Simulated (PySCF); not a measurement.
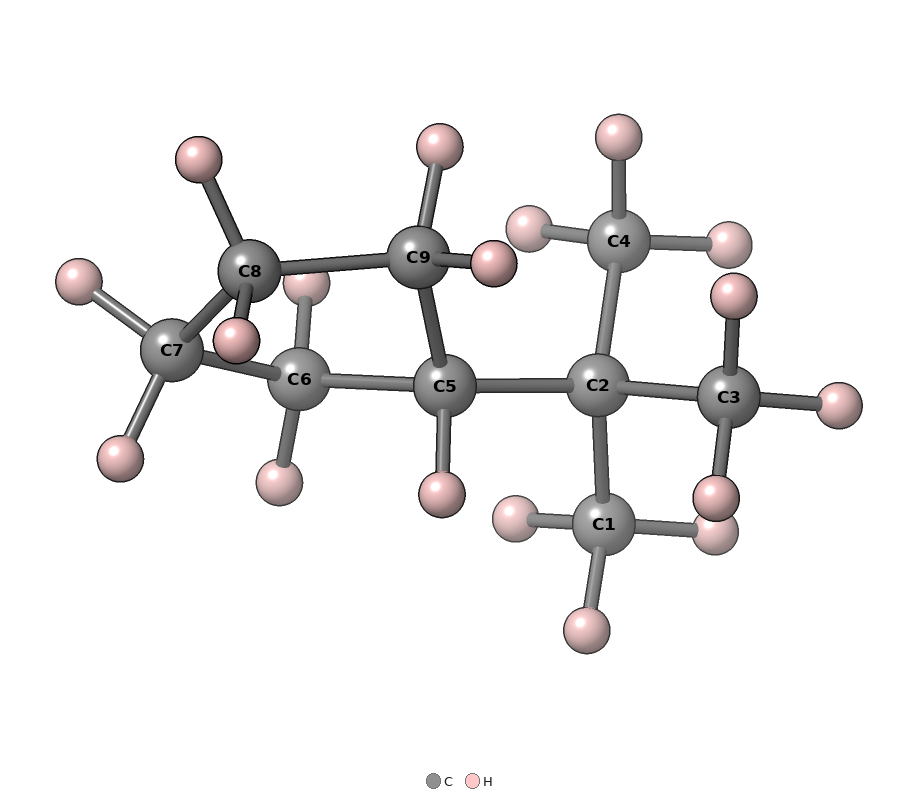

Atoms fade into the background with distance from the viewer. The geometry was computed by an optimisation with PBE0-D3(BJ)/def2-SVP. No frequency run is at hand to confirm it as a minimum.

> What is the conformation of the ring C5–C6–C7–C8–C9?

It is an envelope, with C5 as the flap. The Cremer–Pople amplitude Q is 0.41 Å.

> Give the torsion angles round the ring, beginning with the bond from its second to its third atom.

25°, 0°, −25°, 40°, −40°.

Run time: the PBE0-D3(BJ)/def2-SVP geometry optimisation behind this (27 atoms in its input) took 4.4 min (wall time) on one thread (processor not recorded).
